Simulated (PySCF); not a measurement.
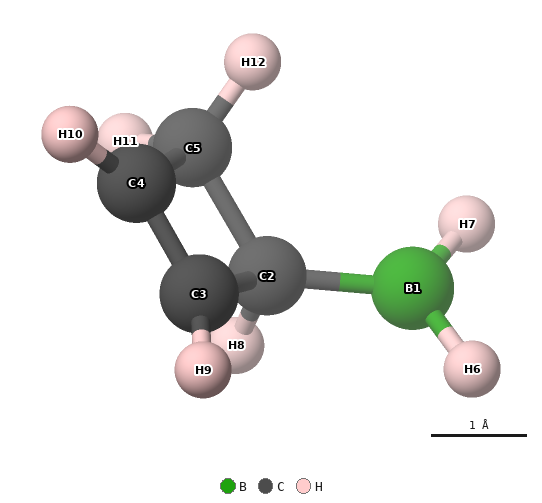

The structure as given in the input (ball-and-stick view, seen at a tilt; atoms are numbered from 1 in the order of the input). Bond lengths as drawn: B–C 1.55 Å, B–H 1.21 Å, C–C 1.34 to 1.56 Å and C–H 1.09 to 1.12 Å.

# Two runs on C₄H₇B

System: C₄H₇B.
Method of run A: GIAO PBE0/6-31G NMR shielding, non-relativistic, gas phase (PySCF 2.14.0).

The geometry comes from this level: PBE0-D3(BJ)/def2-SVP. Text and figures count atoms from 1; the logs count them from 0 in places.

Input, run A:
```
{"job": {"kind": "nmr", "xc": "PBE0", "basis": "6-31G", "pop": true}, "charge": 0, "multiplicity": 1}
B      1.629732    -0.097461     0.494128
C      0.175267    -0.275178    -0.013823
C     -1.064698     0.042105     0.791455
C     -1.610158     0.798708    -0.172938
C     -0.471798     0.591244    -1.142777
H      1.913511    -0.347668     1.644290
H      2.516416     0.194116    -0.278135
H      0.237645    -1.356856    -0.302520
H     -1.371594    -0.237439     1.803212
H     -2.534891     1.377936    -0.241215
H     -0.720582     0.045914    -2.068339
H      0.098647     1.494897    -1.415111
```

The first line tells a small driver script what to run in PySCF; the rest is the geometry in Å.

Launched with:
```bash
OMP_NUM_THREADS=1 python <driver script> task.json out
```

Hardware: 1 CPU thread, shared host.

Output (run A):
```
coarse grid: 9776 points
cycle   1  E = -181.1313222199  dE =  5.392e-01  |g| = 2.865e-01  |ddm| = 3.103e+00
cycle   2  E = -181.1323892648  dE = -1.067e-03  |g| = 2.902e-01  |ddm| = 7.115e-01
cycle   3  E = -181.1564218147  dE = -2.403e-02  |g| = 2.314e-02  |ddm| = 4.062e-01
cycle   4  E = -181.1565555112  dE = -1.337e-04  |g| = 1.001e-02  |ddm| = 4.237e-02
cycle   5  E = -181.1565857880  dE = -3.028e-05  |g| = 1.783e-03  |ddm| = 1.337e-02
cycle   6  E = -181.1565865562  dE = -7.683e-07  |g| = 7.584e-04  |ddm| = 3.262e-03
final grid: 93648 points
cycle   7  E = -181.1171644745  dE = -1.245e-05  |g| = 6.042e-03  |ddm| = 1.839e-02
cycle   8  E = -181.1171619648  dE =  2.510e-06  |g| = 6.833e-03  |ddm| = 1.606e-02
cycle   9  E = -181.1171751285  dE = -1.316e-05  |g| = 8.677e-04  |ddm| = 8.838e-03
cycle  10  E = -181.1171753254  dE = -1.969e-07  |g| = 1.836e-04  |ddm| = 9.226e-04
cycle  11  E = -181.1171753348  dE = -9.399e-09  |g| = 3.984e-05  |ddm| = 2.377e-04
cycle  12  E = -181.1171753353  dE = -4.480e-10  |g| = 1.095e-05  |ddm| = 5.346e-05
converged SCF energy = -181.1171753353

GIAO shielding tensors (ppm)
atom      isotropic    diamagn.    paramagn.     s11        s22        s33       span
  0 B       37.513     194.075    -156.562    -26.060      1.759    136.840    162.900
  1 C      143.652     248.429    -104.777    123.750    146.626    160.580     36.830
  2 C       62.290     256.706    -194.417    -36.392     74.315    148.946    185.338
  3 C       67.402     260.823    -193.422    -28.933     68.929    162.210    191.142
  4 C      161.498     250.897     -89.399    148.738    157.118    178.637     29.899
  5 H       24.163      29.594      -5.431     17.916     26.376     28.196     10.280
  6 H       24.183      29.673      -5.491     17.497     26.715     28.336     10.840
  7 H       29.789      29.817      -0.028     26.090     29.293     33.985      7.895
  8 H       25.779      29.250      -3.471     23.919     25.691     27.728      3.809
  9 H       26.244      29.344      -3.100     24.688     26.041     28.003      3.315
 10 H       29.434      30.494      -1.060     26.720     27.634     33.949      7.230
 11 H       29.451      30.707      -1.256     26.607     27.682     34.064      7.457
```

For run B the input was changed thus:
```diff
-"basis": "6-31G"
+"basis": "STO-3G"
```

What does this change do to the results?

The total energy of run B is 1331.2 kcal/mol higher, which measures the change of settings and not a stability. The HOMO goes from −6.87 to −5.27 eV. The LUMO goes from −0.93 to 1.73 eV. The dipole moment goes from 0.63 to 0.49 D. Of all shieldings, the largest change is that of C3, by +50.5 ppm. The number of SCF iterations is the same. The basis functions go from 59 to 32.

Output (run B):
```
coarse grid: 9776 points
cycle   1  E = -178.9985736188  dE =  5.221e-01  |g| = 1.694e-01  |ddm| = 4.371e+00
cycle   2  E = -179.0058759350  dE = -7.302e-03  |g| = 1.061e-01  |ddm| = 4.177e-01
cycle   3  E = -179.0095943716  dE = -3.718e-03  |g| = 1.544e-02  |ddm| = 1.671e-01
cycle   4  E = -179.0096509388  dE = -5.657e-05  |g| = 7.706e-03  |ddm| = 2.759e-02
cycle   5  E = -179.0096668003  dE = -1.586e-05  |g| = 2.840e-03  |ddm| = 1.177e-02
cycle   6  E = -179.0096692080  dE = -2.408e-06  |g| = 5.020e-04  |ddm| = 3.916e-03
final grid: 93648 points
cycle   7  E = -178.9957658684  dE = -6.078e-06  |g| = 2.794e-03  |ddm| = 1.147e-02
cycle   8  E = -178.9957662315  dE = -3.631e-07  |g| = 2.712e-03  |ddm| = 7.420e-03
cycle   9  E = -178.9957683232  dE = -2.092e-06  |g| = 8.844e-04  |ddm| = 4.076e-03
cycle  10  E = -178.9957685616  dE = -2.384e-07  |g| = 7.877e-05  |ddm| = 1.111e-03
cycle  11  E = -178.9957685635  dE = -1.923e-09  |g| = 9.512e-06  |ddm| = 1.129e-04
cycle  12  E = -178.9957685635  dE = -2.814e-11  |g| = 2.813e-06  |ddm| = 1.649e-05
converged SCF energy = -178.9957685635

GIAO shielding tensors (ppm)
atom      isotropic    diamagn.    paramagn.     s11        s22        s33       span
  0 B       42.784     196.582    -153.798    -28.602      2.513    154.442    183.044
  1 C      189.012     246.322     -57.310    182.950    186.661    197.425     14.475
  2 C      112.763     257.547    -144.785     30.666    119.763    187.859    157.193
  3 C      117.499     260.030    -142.531     35.507    122.462    194.527    159.020
  4 C      195.626     249.051     -53.425    183.130    190.383    213.365     30.235
  5 H       25.297      30.738      -5.441     19.228     28.131     28.533      9.305
  6 H       25.272      30.806      -5.534     18.749     28.147     28.919     10.170
  7 H       30.796      30.998      -0.202     26.275     29.013     37.099     10.825
  8 H       26.660      30.948      -4.288     24.626     26.011     29.342      4.716
  9 H       27.081      30.346      -3.265     25.092     26.329     29.823      4.731
 10 H       30.250      30.826      -0.576     26.538     27.709     36.502      9.964
 11 H       30.358      31.252      -0.894     26.511     27.863     36.700     10.189
```

The two runs side by side:

| quantity | run A | run B |
| --- | --- | --- |
| outcome | converged | converged |
| total energy (hartree) | −181.117175 | −178.995769 |
| HOMO (eV) | −6.87 | −5.27 |
| LUMO (eV) | −0.93 | 1.73 |
| dipole moment (D) | 0.63 | 0.49 |
| shielding of B1 (ppm) | 37.5 | 42.8 |
| shielding of C2 (ppm) | 143.7 | 189.0 |
| shielding of C3 (ppm) | 62.3 | 112.8 |
| shielding of C4 (ppm) | 67.4 | 117.5 |
| shielding of C5 (ppm) | 161.5 | 195.6 |
| shielding of H6 (ppm) | 24.2 | 25.3 |
| shielding of H7 (ppm) | 24.2 | 25.3 |
| SCF iterations | 12 | 12 |
| basis functions | 59 | 32 |
| wall time (shared host) | 4.7 s | 2.7 s |

Hardware for the timed runs behind this: one thread of Arm Neoverse V1. The machines were shared with other jobs.
